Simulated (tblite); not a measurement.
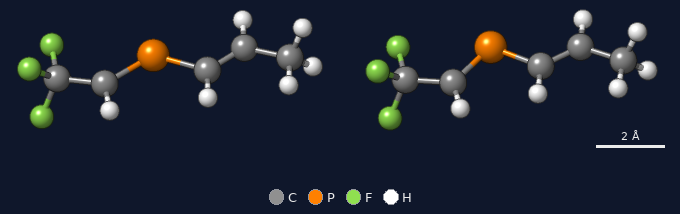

Two geometries of C$_{5}$H$_{6}$F$_{3}$P, drawn at one scale. One is the start of a relaxation, the other its converged end. The picture is a ball-and-stick view, seen from a free direction.

Level of theory: GFN2-xTB geometry optimisation, gas phase in tblite 0.8.0. 

Question: Which of the two is the end point?

Answer: The right one is the relaxed one. The energy falls by 65.4 kJ/mol in 49 geometry steps. An H atom moves most after the best rigid fit: 0.36 Å. Largest moves by element: H 0.36 Å, P 0.34 Å, C 0.28 Å, F 0.28 Å. Some distances before and after: C–P 1.728 → 1.677 Å, C–P 1.845 → 1.801 Å, C–C 1.503 → 1.477 Å, C–F 1.353 → 1.343 Å. Bond angles that change, for instance: C–P–C 120.7° → 99.7°, P–C–H 113.9° → 125.8°, P–C–C 131.3° → 119.7°.

Run time: the GFN2-xTB geometry optimisation behind this (15 atoms in its input) took 0.37 s on one thread of AMD EPYC 7B13, with a peak memory of 0.18 GiB. The host was shared, so the time is rough.
